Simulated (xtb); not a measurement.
# Frequency calculation, with input and output: C2H6Cl2Zn2 (part 1 of 2)

System: C2H6Cl2Zn2.
Method: GFN1-xTB (xtb 6.7.1).

The geometry was optimised with GFN1-xTB.

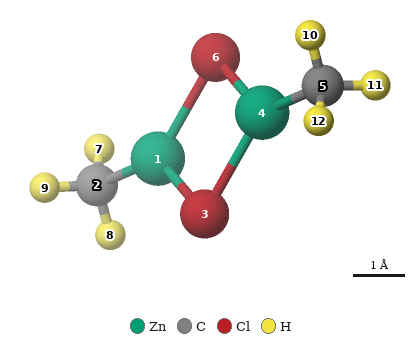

Figure 1. The structure as given in the input (ball-and-stick view, seen at a tilt; atoms are numbered from 1 in the order of the input). Sticks mark near contacts. Bond lengths as drawn: Cl–Zn 2.39 Å, C–H 1.09 Å and C–Zn 1.98 Å.

Input file (mol.coord):
```
$coord
     -2.904244491892     -1.356709973914      0.347860785021  zn
     -6.273796247451     -2.916036382910      0.782176540244  c
      1.320313848754     -2.440146652946      1.522665722178  cl
      2.906795622161      1.348395178965     -0.357970819788  zn
      6.272700206299      2.919475684457     -0.778038040031  c
     -1.316987930774      2.428808296198     -1.538066990094  cl
     -7.651879023835     -2.069098928375     -0.490383929340  h
     -6.202666956120     -4.938553562313      0.402700637158  h
     -6.946992282088     -2.660054082068      2.712456187504  h
      6.177590290447      4.953350117869     -0.472129174977  h
      6.988925304793      2.600924551629     -2.683354405185  h
      7.630222762446      2.129645753408      0.552121281832  h
$end
```

File input.inp:
```
$symmetry
   desy=0.3
$end
```

Run on 1 thread of Intel Xeon @ 2.50GHz (Skylake/Cascade Lake), 189 GiB of memory available, shared host.

Command:
```bash
xtb mol.coord --gfn 1 --hess -I input.inp | tee mol.out
```

Output:
```
* xtb version 6.7.1
   ID    Z sym.   atoms
    1   30 zn     1, 4
    2    6 c      2, 5
    3   17 cl     3, 6
    4    1 h      7-12

           -------------------------------------------------
          |                Calculation Setup                |
           -------------------------------------------------

          program call               : xtb mol.coord --gfn 1 --hess -I input.inp
          coordinate file            : mol.coord
          omp threads                :                     1

           -------------------------------------------------
          |                 G F N 1 - x T B                 |
           -------------------------------------------------

      * Hamiltonian:
        H0-scaling (s, p, d)           1.850000    2.250000    2.000000
        zeta-weighting                 0.000000
      * Dispersion:
        s8                             2.400000
        a1                             0.630000
        a2                             5.000000
        s9                             0.000000
      * Repulsion:
        kExp                           1.500000
        rExp                           1.000000
      * Coulomb:
        alpha                          2.000000
        third order                    atomic
        anisotropic                    false
      * Halogen bond correction:
        rad-scale                      1.300000
        damping                        0.440000

          ...................................................
          :                      SETUP                      :
          :.................................................:
          :  # basis functions                  48          :
          :  # atomic orbitals                  46          :
          :  # shells                           26          :
          :  # electrons                        32          :
          :  # halogen bonds                     0          :
          :  max. iterations                   250          :
          :  Hamiltonian                  GFN1-xTB          :
          :  restarted?                      false          :
          :  GBSA solvation                  false          :
          :  PC potential                    false          :
          :  electronic temp.          300.0000000     K    :
          :  accuracy                    1.0000000          :
          :  -> integral cutoff          0.2500000E+02      :
          :  -> integral neglect         0.1000000E-07      :
          :  -> SCF convergence          0.1000000E-05 Eh   :
          :  -> wf. convergence          0.2000000E-04 e    :
          :  Broyden damping             0.4000000          :
          :  net charge                          0          :
          :  unpaired electrons                  0          :
          ...................................................

 iter      E             dE          RMSdq      gap      omega  full diag
   1    -17.7144485 -0.177144E+02  0.688E+00    4.83       0.0  T
   2    -17.7440699 -0.296214E-01  0.453E+00    4.98       1.0  T
   3    -17.7431925  0.877405E-03  0.496E-01    4.87       1.0  T
   4    -17.7450967 -0.190418E-02  0.135E-01    4.93       1.0  T
   5    -17.7451374 -0.407671E-04  0.141E-02    4.93       2.1  T
   6    -17.7451400 -0.254130E-05  0.836E-03    4.93       3.5  T
   7    -17.7451403 -0.373140E-06  0.852E-04    4.93      33.9  T
   8    -17.7451403 -0.258992E-08  0.294E-04    4.93      98.1  T
   9    -17.7451403 -0.685624E-09  0.174E-06    4.93   16564.4  T
  10    -17.7451403 -0.142109E-13  0.494E-07    4.93   58442.9  T

   *** convergence criteria satisfied after 10 iterations ***

         #    Occupation            Energy/Eh            Energy/eV
      -------------------------------------------------------------
         1        2.0000           -0.8910182             -24.2458
       ...           ...                  ...                  ...
        10        2.0000           -0.5086838             -13.8420
        11        2.0000           -0.4749517             -12.9241
        12        2.0000           -0.4746652             -12.9163
        13        2.0000           -0.4586443             -12.4803
        14        2.0000           -0.4499224             -12.2430
        15        2.0000           -0.4331932             -11.7878
        16        2.0000           -0.4228593             -11.5066 (HOMO)
        17                         -0.2416463              -6.5755 (LUMO)
        18                         -0.2207336              -6.0065
        19                         -0.1807436              -4.9183
        20                         -0.1249475              -3.4000
        21                         -0.1225534              -3.3348
       ...                                ...                  ...
        46                          1.7734740              48.2587
      -------------------------------------------------------------
                  HL-Gap            0.1812130 Eh            4.9311 eV
             Fermi-level           -0.3322528 Eh           -9.0411 eV

 SCC (total)                   0 d,  0 h,  0 min,  0.034 sec
 SCC setup                      ...        0 min,  0.000 sec (  0.541%)
 Dispersion                     ...        0 min,  0.000 sec (  0.204%)
 classical contributions        ...        0 min,  0.000 sec (  0.083%)
 integral evaluation            ...        0 min,  0.008 sec ( 25.083%)
 iterations                     ...        0 min,  0.009 sec ( 25.281%)
 molecular gradient             ...        0 min,  0.016 sec ( 47.553%)
 printout                       ...        0 min,  0.000 sec (  1.122%)

         :::::::::::::::::::::::::::::::::::::::::::::::::::::
         ::                     SUMMARY                     ::
         :::::::::::::::::::::::::::::::::::::::::::::::::::::
         :: total energy             -17.636250772382 Eh    ::
         :: gradient norm              0.000035649666 Eh/a0 ::
         :: HOMO-LUMO gap              4.931056146311 eV    ::
         ::.................................................::
         :: SCC energy               -17.745140347325 Eh    ::
         :: -> electrostatic           0.014658168440 Eh    ::
         :: repulsion energy           0.113767119218 Eh    ::
         :: dispersion energy         -0.004877544275 Eh    ::
         :: halogen bond corr.         0.000000000000 Eh    ::
         :: add. restraining           0.000000000000 Eh    ::
         :: total charge               0.000000000000 e     ::
         :::::::::::::::::::::::::::::::::::::::::::::::::::::

           -------------------------------------------------
          |                Numerical Hessian                |
           -------------------------------------------------
step length          :   0.00500
SCC accuracy         :   0.30000
Hessian scale factor :   1.00000
frozen atoms in %    :   0.00000    0
RMS gradient         :   0.00004
estimated CPU  time      0.04 min

writing file <hessian>.

 projected vibrational frequencies (cm⁻¹)
eigval :       -0.00    -0.00    -0.00     0.00     0.00     0.00
eigval :       -2.94     7.44    28.02    50.92    50.97    53.20
eigval :       73.48    88.59   128.15   171.89   191.58   206.22
eigval :      474.42   476.44   615.85   615.99   636.50   636.76
eigval :     1228.09  1228.15  1454.78  1454.80  1455.49  1455.50
eigval :     3008.53  3008.63  3050.68  3050.87  3060.42  3060.46
           -------------------------------------------------
          |                Property Printout                |
           -------------------------------------------------

    * Orbital Energies and Occupations

         #    Occupation            Energy/Eh            Energy/eV
      -------------------------------------------------------------
         1        2.0000           -0.8910182             -24.2458
       ...           ...                  ...                  ...
         4        2.0000           -0.6172518             -16.7963
         5        2.0000           -0.5150172             -14.0143
         6        2.0000           -0.5144017             -13.9976
         7        2.0000           -0.5139976             -13.9866
         8        2.0000           -0.5133141             -13.9680
         9        2.0000           -0.5126638             -13.9503
        10        2.0000           -0.5086838             -13.8420
        11        2.0000           -0.4749518             -12.9241
        12        2.0000           -0.4746652             -12.9163
        13        2.0000           -0.4586443             -12.4803
        14        2.0000           -0.4499224             -12.2430
        15        2.0000           -0.4331932             -11.7878
        16        2.0000           -0.4228593             -11.5066 (HOMO)
        17                         -0.2416463              -6.5755 (LUMO)
        18                         -0.2207336              -6.0065
        19                         -0.1807436              -4.9183
        20                         -0.1249475              -3.4000
        21                         -0.1225534              -3.3348
        22                         -0.1211610              -3.2970
        23                         -0.0947315              -2.5778
        24                         -0.0798856              -2.1738
        25                         -0.0424448              -1.1550
        26                         -0.0321782              -0.8756
        27                         -0.0242077              -0.6587
       ...                                ...                  ...
        46                          1.7734740              48.2587
      -------------------------------------------------------------
                  HL-Gap            0.1812130 Eh            4.9311 eV
             Fermi-level           -0.3322528 Eh           -9.0411 eV

  Mulliken/CM5 charges         n(s)   n(p)   n(d)
     1zn    0.44142  0.53725   1.015  0.544  0.000
     2c    -0.21570 -0.40076   1.019  3.197  0.000
     3cl   -0.36512 -0.42071   1.905  5.465 -0.005
     4zn    0.44142  0.53725   1.015  0.544  0.000
     5c    -0.21570 -0.40077   1.019  3.197  0.000
     6cl   -0.36516 -0.42075   1.905  5.465 -0.005
     7h     0.04611  0.09445   0.954  0.000  0.000
     8h     0.04644  0.09472   0.954  0.000  0.000
     9h     0.04687  0.09507   0.953  0.000  0.000
    10h     0.04642  0.09471   0.954  0.000  0.000
    11h     0.04687  0.09507   0.953  0.000  0.000
    12h     0.04612  0.09446   0.954  0.000  0.000

Wiberg/Mayer (AO) data.
largest (>0.10) Wiberg bond orders for each atom

 ---------------------------------------------------------------------------
     #   Z sym  total        # sym  WBO       # sym  WBO       # sym  WBO
```
